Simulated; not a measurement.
# Calculations on CH$_{5}$BNO

Part 1: Relaxation

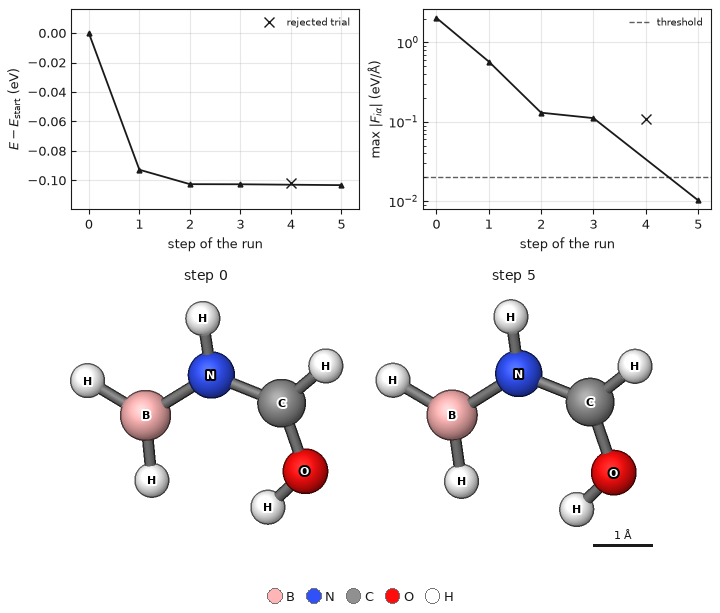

First and last geometry of a relaxation of CH5BNO (charge +1), with the history of the run. The picture is a ball-and-stick view, seen at a tilt.

The run was meant to prepare an end point of a later path (hydrogen shift) calculation, from a guessed geometry; whether the relaxed structure still is that end point isn't judged here.

Computed with RKS r2SCAN/6-31G.

Input
```yaml
crystal:
  periodic: [false, false, false]
  atoms:
    - { symbol: B, position_ang: [-0.08083, 1.00087, -0.89468] }
    - { symbol: "N", position_ang: [0.48635, -0.25035, -0.41805] }
    - { symbol: C, position_ang: [0.16706, -0.90381, 0.67496] }
    - { symbol: O, position_ang: [-0.69745, -0.56631, 1.52683] }
    - { symbol: H, position_ang: [0.33422, 1.43021, -1.89057] }
    - { symbol: H, position_ang: [-0.91716, 1.53718, -0.28469] }
    - { symbol: H, position_ang: [1.21356, -0.67758, -0.98647] }
    - { symbol: H, position_ang: [0.68055, -1.84046, 0.91185] }
    - { symbol: H, position_ang: [-1.18629, 0.27024, 1.36083] }
total_charge: 1
basis:
  gaussian: { orbitals: "6-31G" }
hamiltonian:
  xc: r2scan
relax:
  f_tol: 0.02
  max_steps: 50
output:
  orbitals: {}
```

Run as
```bash
dft run input.yaml --threads 1 --pin off --max-ram 2048MiB --backend cpu --events-out ev --progress --plain --runs-dir out
```

### Did the run converge, and what did it change?

It converged. After 4 accepted moves (5 points after the start) the energy has fallen by 0.103 eV. The largest force component goes from 2 to 0.01 eV/Å. The line search rejected the trial step at point 4 of the run, counted from 0. The largest move after the best rigid fit is that of H5, 0.046 Å. Largest moves by element: H 0.046 Å, N 0.028 Å, B 0.025 Å, O 0.025 Å, C 0.023 Å. Near-neighbour distances that change, for instance: C3–O4 1.260 → 1.301 Å, B1–H6 1.166 → 1.190 Å, B1–N2 1.454 → 1.478 Å, N2–C3 1.313 → 1.334 Å. Bond angles that change, for instance: N2–B1–H6 120.3° → 118.1°, H5–B1–H6 122.3° → 124.4°. Cost: 7.8 s on 1 thread of AMD EPYC 9R45 96-Core Processor (Zen 5), on a shared host, peak memory 0.18 GiB.

```json
{"step": "0", "E − E(0), eV": "0.0000", "largest force component, eV/Å": "2.0418", "note": ""}
{"step": "1", "E − E(0), eV": "-0.0928", "largest force component, eV/Å": "0.5758", "note": ""}
{"step": "2", "E − E(0), eV": "-0.1025", "largest force component, eV/Å": "0.1305", "note": ""}
{"step": "3", "E − E(0), eV": "-0.1026", "largest force component, eV/Å": "0.1115", "note": ""}
{"step": "4", "E − E(0), eV": "-0.1020", "largest force component, eV/Å": "0.1082", "note": "rejected"}
{"step": "5", "E − E(0), eV": "-0.1032", "largest force component, eV/Å": "0.0103", "note": ""}
```

Part 2: Relaxation

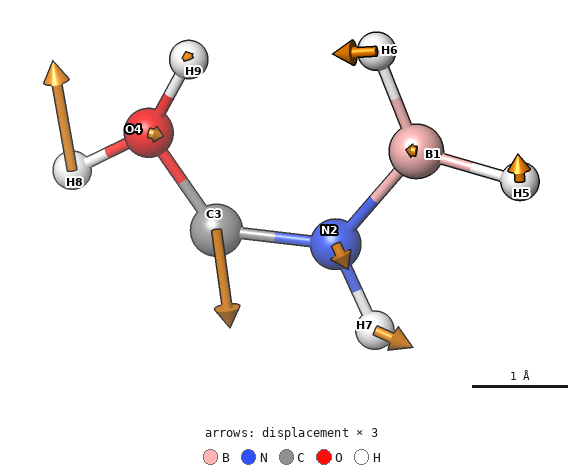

This is a relaxation of CH$_{5}$BNO (charge +1). The starting structure is drawn; orange arrows show the displacements, magnified 3 times. The two geometries are superimposed by the best rigid fit.

Style: ball-and-stick. Shown at a tilt.

The run was meant to prepare an end point of a later path (hydrogen shift) calculation, from a guessed geometry; whether the relaxed structure still is that end point isn't judged here.

Theory: RKS r2SCAN/6-31G. (no spin polarisation; force threshold 0.02 eV/Å; at most 50 steps)

What happened in the run?

Answer. The largest move after the best rigid fit is that of H8, 0.41 Å. By element the largest moves are H 0.41 Å, C 0.37 Å, N 0.10 Å, O 0.06 Å, B 0.04 Å. Some distances before and after: C3–O4 1.260 → 1.561 Å, B1–N2 1.454 → 1.481 Å, B1–H6 1.166 → 1.191 Å, N2–C3 1.313 → 1.336 Å. Bond angles that change, for instance: H8–O4–H9 148.2° → 118.1°, N2–C3–O4 126.6° → 106.8°, C3–O4–H8 94.7° → 112.2°. After 9 geometry steps the energy has fallen by 2.007 eV. The largest force component goes from 7.8 to 0.014 eV/Å. The run took 12 s on 1 thread of AMD EPYC 9R45 96-Core Processor (Zen 5) (shared host), peak memory 0.18 GiB.

Part 3: Path

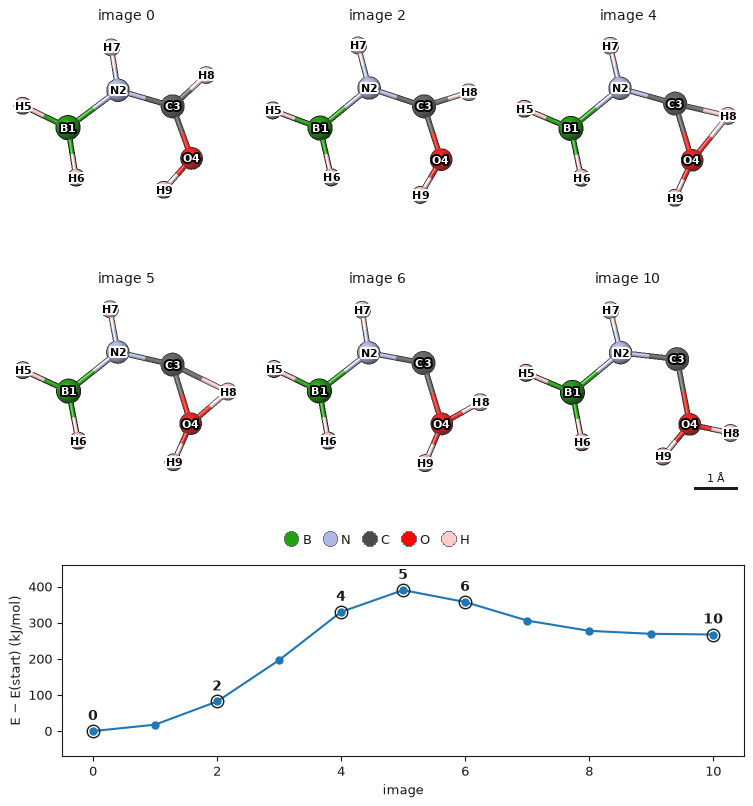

NEB run on CH$_{5}$BNO (charge +1). Images are numbered from 0 (start) to 10 (end). A ball-and-stick model, seen face on.

Level of theory: RKS r2SCAN/6-31G. Set-up: 9 movable images; climbing image; force threshold 0.05 eV/Å; iteration limit 60; starting path through a guess of the saddle point.

Question: Read off the barrier and say what moves.

Answer: A hydrogen atom shifts from one atom to another. Breaking: C3–H8 (1.09 → 1.44 at the top → 2.13 Å). Forming: O4–H8 (2.00 → 1.17 at the top → 0.98 Å). Forward barrier 390.4 kJ/mol, backward barrier 122.9 kJ/mol, with image 5 at the top; the reaction energy is +267.5 kJ/mol. The band converged in 10 iterations, with a climbing image at the top. At the top, the vibrational analysis gives one imaginary mode (1778i cm⁻¹), as a transition state must have.

Cost: 97 s on 1 thread of AMD EPYC 9R45 96-Core Processor (Zen 5) (shared host), peak memory 0.13 GiB.
